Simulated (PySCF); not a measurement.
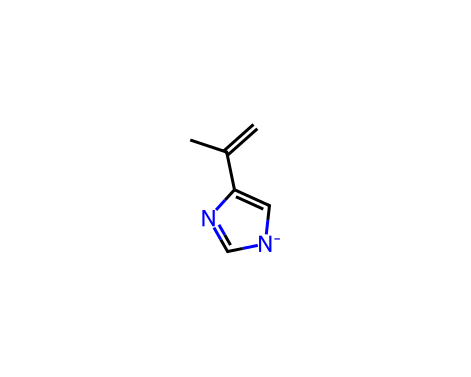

The species has charge −1 and is a spin singlet. The computed structure is the end point of a GFN2-xTB optimisation. No frequency run is at hand to confirm it as a minimum. Method: PBE0/def2-SVPD, gas phase (PySCF 2.14.0).

> Give the mean static polarisability at this level.

98.0 bohr³.

> Estimate the HOMO energy (Kohn–Sham orbital).

−0.91 eV.

The TDDFT PBE0/def2-SVPD run behind this (15 atoms in its input) took 37 s of wall time on one thread of Arm Neoverse V2, with a peak memory of 0.86 GiB. The host was shared with other jobs.
